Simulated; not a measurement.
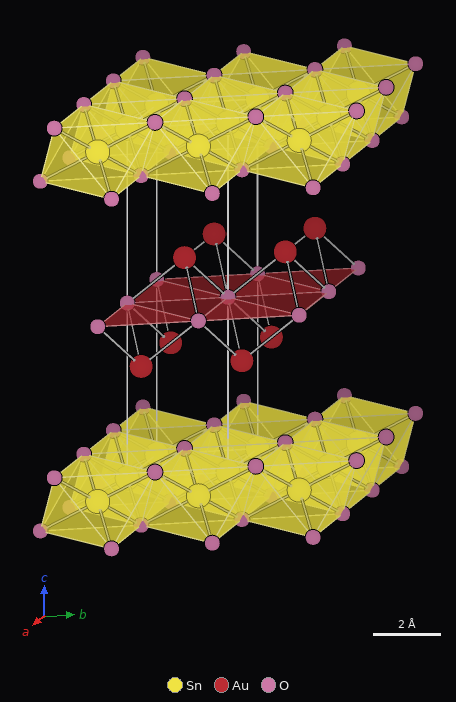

Fig. 1: The structure (polyhedral view of the cell of the calculation, repeated 2 × 2 × 1, seen slightly off an axis; polyhedra are completed across the faces of the cell). An atom can appear more than once, as a periodic image.

# SnAu2O3: single-point calculation (part 1 of 2)

The run: single-point calculation of SnAu2O3 (6 atoms in the cell). Method and program: DFT, r2SCAN+rVV10, plane waves, PAW, no spin polarisation.

The structure was built on a prototype by a generator; it need not be a known phase. The geometry comes from this level: r2scan-rvv10.

Input file
```yaml
crystal:
  lattice:
    - [3.1054015162, -2.5e-09, 0.0]
    - [-1.5527007559, 2.6893566032, 0.0]
    - [0.0, 0.0, 10.7890240343]
  atoms:
    - { symbol: Sn, position: [0.0, 0.0, 0.0] }
    - { symbol: Au, position: [0.3333333333, 0.6666666667, 0.6416323987] }
    - { symbol: Au, position: [0.6666666667, 0.3333333333, 0.3583676013] }
    - { symbol: O, position: [0.3333333333, 0.6666666667, 0.0958630452] }
    - { symbol: O, position: [0.6666666667, 0.3333333333, 0.9041369548] }
    - { symbol: O, position: [0.0, 0.0, 0.5] }
kpoints:
  mp_grid: { grid: [12, 12, 4] }
  band_path:
    path:
      - [0.0, 0.0, 0.0]
      - [0.5, 0.0, 0.0]
      - [0.3333333333, 0.3333333333, 0.0]
      - [0.0, 0.0, 0.5]
      - [0.5, 0.0, 0.5]
      - [0.3333333333, 0.3333333333, 0.5]
    npoints: 1
hamiltonian:
  xc: r2scan
  dispersion: rvv10
scf:
  occupations: { method: fermi_dirac, width: 0.03 }
  n_extra_bands: 5
output:
  forces: true
  stress: true
  eigenvalues: true
  write_density: true
  write_potential: true
  elf: true
  volumetric_format: npy
```

Run on 2 threads of Intel Xeon (Granite Rapids), 32 GiB of memory available, shared host.

Launch command:
```bash
dft run input.yaml --threads 2 --pin off --max-ram 2211MiB --backend cpu --events-out ev --progress --plain --runs-dir out
```

The program's output
```
scf.n_extra_bands = 5 over 35 filled bands (N_el = 70.0): the run solves 40 bands
Engine: dft, x86_64-unknown-linux-gnu
Pseudopotentials: kind: paw
Pseudopotential: Sn, paw, valence charge 14, recommended cutoff 500 eV (meta_gga), Sn.paw
Pseudopotential: Au, paw, valence charge 19, recommended cutoff 500 eV (meta_gga), Au.paw
Pseudopotential: O, paw, valence charge 6, recommended cutoff 500 eV (meta_gga), O.paw
Functional definition: r2SCAN+rVV10
  parameter k0 = 0.174
  parameter k1 = 0.065
  parameter a1 = 4.9479
  exchange = r2scan_x(k0 = k0, k1 = k1, a1 = a1)
  correlation = r2scan_c + rvv10(11.95, 0.0093)
Crystal: 6 atoms, lattice volume = 90.105 Å³
Basis set: ecut = 500 eV, 2295 PW (Γ), exchange–correlation on 108×108×360 points (64 copies of the dense FFT grid, shifted against one another)
Bands: 40, of which v1, the nominal top of the filled ones, is band 35 counted from 1 (34 counted from 0)
Symmetry: 12 space group operations
Space group: P-3m1 (ITA 164), of the structure as read, at distance tolerance 4.5e-5 Å
k-points: 69 of 576
Non-local potential: Sn, projectors of the file, l = 0: 2, l = 1: 2, l = 2: 2, l = 3: 2
Non-local potential: Au, projectors of the file, l = 0: 3, l = 1: 2, l = 2: 2, l = 3: 1
Non-local potential: O, projectors of the file, l = 0: 2, l = 1: 2, l = 2: 1
PAW form: soft (Blöchl's): semilocal exchange-correlation on the pseudo side does not see the compensation charge
rVV10 density: all electrons in the spheres
PAW frozen core: Sn, regenerated for the run's functional (the file was generated under x = pbe(κ = 0.804, μ = 0.2195149727645171), c = pbe(β = 0.06672455060314922))
PAW frozen core: Au, regenerated for the run's functional (the file was generated under x = pbe(κ = 0.804, μ = 0.2195149727645171), c = pbe(β = 0.06672455060314922))
PAW frozen core: O, regenerated for the run's functional (the file was generated under x = pbe(κ = 0.804, μ = 0.2195149727645171), c = pbe(β = 0.06672455060314922))
PAW one-centre angular grid: Sn, 590 points (default); XC on 249 of its mesh's 2787 points in the sphere
PAW one-centre angular grid: Au, 590 points (default); XC on 160 Gauss nodes
PAW one-centre angular grid: O, 302 points (default); XC on 160 Gauss nodes
Initial density: superposition of atomic densities (neutral atoms: chi_scale 0, normalization atom), corrected by the library's trained network
Initial wavefunctions: pseudopotential atomic-orbital guess
Functional: x = r2scan, c = r2scan + rvv10(b = 11.95, C = 0.0093); τ floored in thin density (d = 2e-4 eV/Å³)
SCF iter   1: F=—  HF=-34056.911778 eV  |F-HF|=—  |Δ(HF+E_count)|=         —  Δρ=1.39e-2  dr2=2.75e-1  dr2_τ=1.45e-1  ethr=1.77e-3  ⟨swp⟩=6.9  Hψ=11221  notcnv=0
preconditioner: auto → LDOS  [metal: Δε(μ)=0.005 eV  Ē_g=13.222 eV  σ=0.030 eV  W_gap=0.04  n_scr=38 (ndim 8)  ℏωp=28.7 eV  f_vac=0.045  D(μ)=4.56/eV (n_scr^D=52)  β→1.0]
SCF iter   2: F=—  HF=-34056.969793 eV  |F-HF|=—  |Δ(HF+E_count)|=   5.80e-2  Δρ=7.86e-3  dr2=5.08e-2  dr2_τ=9.10e-3  ethr=3.93e-4  ⟨swp⟩=2.1  Hψ=4729  notcnv=0  defer=38
SCF iter   3: F=—  HF=-34056.961884 eV  |F-HF|=—  |Δ(HF+E_count)|=   7.91e-3  Δρ=2.95e-3  dr2=1.30e-2  dr2_τ=8.57e-4  ethr=7.26e-5  ⟨swp⟩=2.1  Hψ=5078  notcnv=0  defer=38
SCF iter   4: F=—  HF=-34056.960240 eV  |F-HF|=—  |Δ(HF+E_count)|=   1.64e-3  Δρ=1.71e-3  dr2=2.98e-3  dr2_τ=1.60e-4  ethr=1.85e-5  ⟨swp⟩=2.0  Hψ=4505  notcnv=0  defer=38
SCF iter   5: F=—  HF=-34056.960008 eV  |F-HF|=—  |Δ(HF+E_count)|=   2.32e-4  Δρ=1.15e-3  dr2=1.60e-3  dr2_τ=2.63e-5  ethr=4.26e-6  ⟨swp⟩=2.0  Hψ=3102  notcnv=0  defer=38
SCF iter   6: F=—  HF=-34056.959893 eV  |F-HF|=—  |Δ(HF+E_count)|=   1.15e-4  Δρ=7.08e-4  dr2=8.07e-4  dr2_τ=1.18e-5  ethr=2.28e-6  ⟨swp⟩=1.0  Hψ=2722  notcnv=0  defer=38
SCF iter   7: F=—  HF=-34056.959782 eV  |F-HF|=—  |Δ(HF+E_count)|=   1.12e-4  Δρ=3.13e-4  dr2=1.09e-4  dr2_τ=3.25e-6  ethr=1.15e-6  ⟨swp⟩=1.9  Hψ=2971  notcnv=0  defer=38
SCF iter   8: F=—  HF=-34056.959768 eV  |F-HF|=—  |Δ(HF+E_count)|=   1.35e-5  Δρ=3.78e-5  dr2=2.65e-6  dr2_τ=3.25e-7  ethr=1.55e-7  ⟨swp⟩=2.0  Hψ=4085  notcnv=0  defer=38
SCF iter   9: F=—  HF=-34056.959770 eV  |F-HF|=—  |Δ(HF+E_count)|=   2.20e-6  Δρ=1.21e-5  dr2=9.12e-8  dr2_τ=1.21e-8  ethr=1.43e-10  ⟨swp⟩=11.4  Hψ=21478  notcnv=0
SCF iter  10: F=-34056.959770 eV  HF=-34056.959770 eV  |F-HF|=2.26e-9  |Δ(HF+E_count)|=   9.51e-8  Δρ=3.48e-6  dr2=1.29e-8  dr2_τ=1.43e-9  ethr=1.30e-10  ⟨swp⟩=6.9  Hψ=18607  notcnv=0
SCF 1 converged in 10 iterations: F = -34056.959770 eV  dr2 = 1.29e-8
  greatest PAW one-centre occupation: 1.002 electrons in one spin orbital (limit 2), on the Au atom at site 2 (counted from 0), in its partial waves of l = 0
```

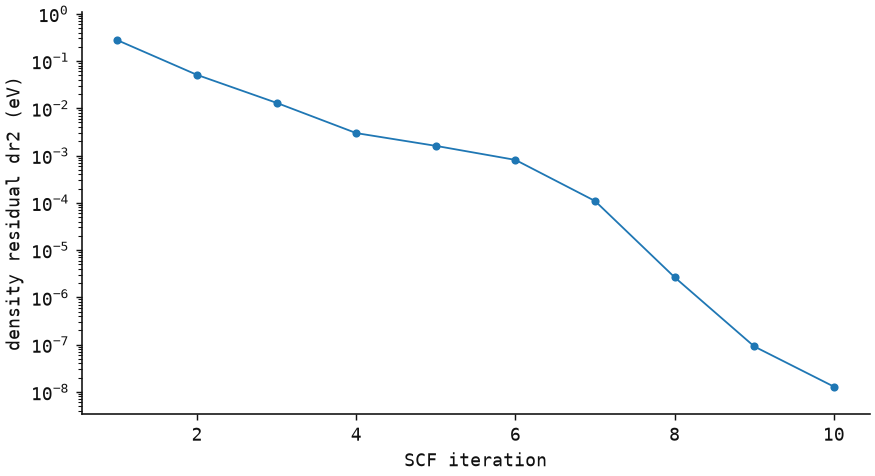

Fig. 2: Convergence of the self-consistent field: density residual dr2 against the SCF iteration. The residual falls at every step.

```
NSCF: frozen V_eff on 6 k-points
SCF converged after 10 iterations
Free energy (F): -34056.959770 eV
Harris-Foulkes:  -34056.959770 eV  (|F-HF|=2.26e-9)
Internal energy: -34056.946570 eV  (E = F + TS)
E sigma→0 (E₀):  -34056.953170 eV
Entropy (-TS):   -0.013200 eV (-2.200 meV/atom)
Fermi energy:    11.843188 eV
--- Per-component energies (eV) ---
  E_band       = -787.889875
  E_kinetic    = 1924.300783
  E_local      = -6911.065766  (includes V_loc(G=0)·N_el)
  E_nonlocal   = 268.979127
  E_hartree    = 3064.581676
  E_xc         = -1014.257846
  E_vxc        = -1022.886449  (∫ρ·V_xc dr)
  E_paw        = -24114.270723  (= ΣΔE_a)
  E_vpaw       = -1244.494382  (= ΣTr[D̂ρ^β])
  E_aug_tail   = 0.003101  (compensation charges beyond the density's cutoff)
  E_vtau       = 68.110733  (kinetic-family band-sum trace: ∫τ·v_τ [+ j·A + Jᵃ·Aᵃ] dr)
  E_ewald      = -7275.503772
  E_core_change = 0.286850  (= ΣΔE_core)
  E_smearing   = -0.013200  (= −TS)
  E_closure    = -0.000000  (closes the sum)
  Σ components = -34056.959770   (vs F -34056.959770, Δ=0.00e0)
--- Forces (eV/Å), atoms counted from 1 ---
  atom   1  Sn     0.00000000     0.00000000     0.00000000
  atom   2  Au     0.00000000    -0.00000000    -0.00077636
  atom   3  Au    -0.00000000     0.00000000     0.00077636
  atom   4  O      0.00000000     0.00000000    -0.00065386
  atom   5  O     -0.00000000    -0.00000000     0.00065386
  atom   6  O      0.00000000    -0.00000000     0.00000000
  max |Σ_I F_I| component: 1.85e-17 eV/Å
--- Stress (GPa, compression-positive) ---
       -0.019260       0.000000       0.000000
       -0.000000      -0.019260      -0.000000
        0.000000      -0.000000       0.019955
  P = ⅓ Tr σ = -0.0062 GPa (-0.062 kbar)
--- Band table (eV; the first three rows and the last of 69) ---
  k-point 0: bands = ["-94.4391", "-94.4389", "-45.3222", "-45.3222", "-45.3215", "-45.3215", "-45.2898", "-45.2800", "-12.1951", "-11.7868", "-11.7868", "-11.4703", "-11.4703", "-10.6272", "-9.1220", "-7.3779", "4.3744", "4.8634", "7.1315", "7.1315", "7.2014", "7.2303", "7.4986", "7.4986", "7.7231", "7.7231", "8.6192", "8.6192", "9.3918", "9.3918", "9.4282", "9.4657", "9.6079", "9.6079", "11.7634", "11.7634", "11.9070", "12.4944", "15.3544", "17.3970"]
  k-point 1: bands = ["-94.4391", "-94.4389", "-45.3222", "-45.3222", "-45.3215", "-45.3215", "-45.2898", "-45.2800", "-12.1951", "-11.7868", "-11.7868", "-11.4703", "-11.4703", "-10.6272", "-9.1221", "-7.3779", "4.3290", "4.9460", "6.9372", "7.1332", "7.1332", "7.4308", "7.4919", "7.4919", "7.7286", "7.7286", "8.6188", "8.6188", "9.2962", "9.3919", "9.3919", "9.6075", "9.6075", "9.7905", "11.3511", "11.7637", "11.7637", "12.9836", "15.2469", "17.3912"]
  k-point 2: bands = ["-94.4391", "-94.4389", "-45.3222", "-45.3222", "-45.3215", "-45.3215", "-45.2898", "-45.2800", "-12.1951", "-11.7868", "-11.7868", "-11.4703", "-11.4703", "-10.6272", "-9.1221", "-7.3778", "4.2924", "5.0232", "6.7989", "7.1349", "7.1349", "7.4855", "7.4855", "7.5026", "7.7339", "7.7339", "8.6185", "8.6185", "9.2600", "9.3920", "9.3920", "9.6070", "9.6070", "10.1362", "10.8641", "11.7639", "11.7639", "13.3060", "15.1199", "17.3857"]
  k-point 68: bands = ["-94.4361", "-94.4361", "-45.3748", "-45.3731", "-45.3731", "-45.3725", "-45.2754", "-45.2754", "-12.5185", "-12.5185", "-11.5371", "-11.5371", "-11.4351", "-8.0198", "-8.0198", "-6.8354", "1.9181", "4.4853", "4.4853", "5.4348", "6.3004", "6.3045", "6.3045", "7.8692", "7.8692", "8.6944", "8.8163", "8.8163", "8.8246", "9.5798", "9.5798", "9.8596", "10.6538", "10.6538", "12.1901", "15.9559", "15.9559", "16.1775", "18.6302", "18.9434"]
```

File bands.tsv
```
# k_distance	band_0	band_1	band_2	band_3	band_4	band_5	band_6	band_7	band_8	band_9	band_10	band_11	band_12	band_13	band_14	band_15	band_16	band_17	band_18	band_19	band_20	band_21	band_22	band_23	band_24	band_25	band_26	band_27	band_28	band_29	band_30	band_31	band_32	band_33	band_34	band_35	band_36	band_37	band_38	band_39
# fermi_ev = 11.843188
# lock_threshold_ev = 1e-6
# [0, 0, 0] at k_distance = 0.000000
# [0.5, 0, 0] at k_distance = 1.168158
# [0.3333333333, 0.3333333333, 0] at k_distance = 1.842594
# [0, 0, 0.5] at k_distance = 3.222538
# [0.5, 0, 0.5] at k_distance = 4.390695
# [0.3333333333, 0.3333333333, 0.5] at k_distance = 5.065132
# levels_relative_to = fermi_ev
# free_energy_ev = -34056.959770
# largest_residual_norms_ev = 7.371e-4 6.638e-4 6.534e-4 6.449e-4 6.674e-4 6.405e-4 6.328e-4 6.683e-4 1.078e-4 8.220e-4 9.455e-4 8.486e-4 8.662e-4 2.767e-4 2.585e-4 4.391e-4 1.758e-3 1.216e-3 1.922e-3 8.248e-4 9.292e-4 9.198e-4 1.051e-3 1.065e-3 4.695e-4 1.229e-3 1.112e-3 8.428e-4 6.878e-4 6.697e-4 8.043e-4 1.022e-3 8.296e-4 9.593e-4 1.070e-3 9.813e-4 1.078e-3 1.606e-3 3.164e-3 2.546e-3
0.000000	-106.282314	-106.282133	-57.165418	-57.165418	-57.164700	-57.164700	-57.133025	-57.123160	-24.038335	-23.630011	-23.630011	-23.313457	-23.313457	-22.470406	-20.965210	-19.221095	-7.468745	-6.979814	-4.711717	-4.711717	-4.641765	-4.612838	-4.344577	-4.344577	-4.120107	-4.120107	-3.223998	-3.223998	-2.451356	-2.451356	-2.414945	-2.377533	-2.235244	-2.235244	-0.079738	-0.079738	0.063792	0.651190	3.511172	5.553788
1.168158	-106.279626	-106.279566	-57.238385	-57.237074	-57.184672	-57.183107	-57.121201	-57.118050	-24.865529	-23.549879	-23.449385	-23.249545	-23.190108	-21.452062	-19.055891	-18.739020	-9.860848	-8.145827	-6.467536	-6.259102	-5.860774	-5.080428	-4.464607	-4.447439	-4.012562	-3.901695	-3.156221	-2.689556	-2.249085	-2.139930	-1.574882	-1.478981	-1.447892	-1.165704	-0.029056	2.706828	3.591679	3.874816	4.002501	4.739917
```

Run time: the r2SCAN+rVV10 single point behind this (6 atoms in its input) took 13 s on 2 threads of Intel Xeon 6975P-C (Granite Rapids). The machine was shared with other jobs. The program was a development build.
